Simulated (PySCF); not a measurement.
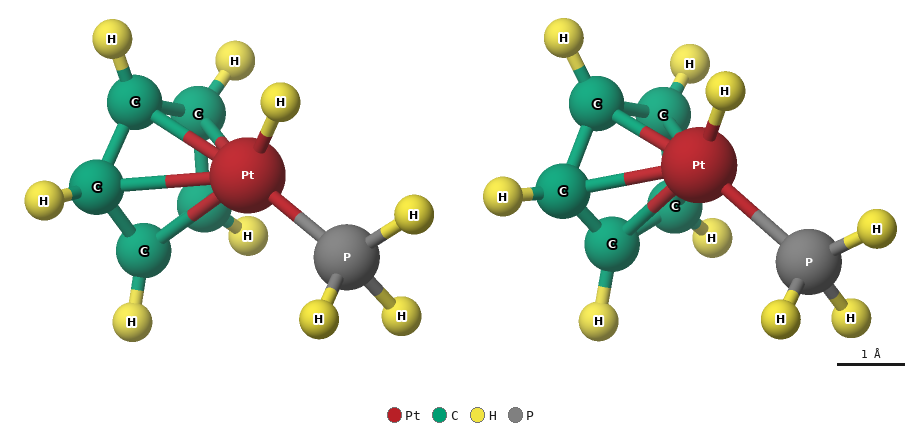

Two geometries of C5H9PPt, drawn at one scale. One is the start of a relaxation, the other its converged end. A ball-and-stick model, seen from a free direction.

Level of theory: PySCF 2.14.0, density-fitted response routines, PBE0-D3(BJ)/def2-SVP geometry optimisation, gas phase. 

**Which of the two is the end point?**

The left one is the relaxed one. The start comes from GFN2-xTB. Its atoms were then displaced at random by about 0.03 Å. Over 16 geometry steps the energy falls by 1.951 eV. The largest move after the best rigid fit is that of an H atom, 0.28 Å. By element the largest moves are H 0.28 Å, C 0.24 Å, Pt 0.23 Å, P 0.11 Å. Near-neighbour distances that change, for instance: C–Pt 2.250 → 2.420 Å, C–Pt 2.217 → 2.384 Å, P–Pt 2.356 → 2.192 Å, C–Pt 2.096 → 2.254 Å. Among the angles between lasting bonds that change: Pt–C–H 137.6° → 123.5°, Pt–C–H 132.4° → 120.8°, C–C–H 136.2° → 126.6°.

The PBE0-D3(BJ)/def2-SVP geometry optimisation behind this (16 atoms in its input) took 13 min on one thread of Intel Xeon at 2.5 GHz, with a peak memory of 0.7 GiB. The host was shared, so the time is rough.
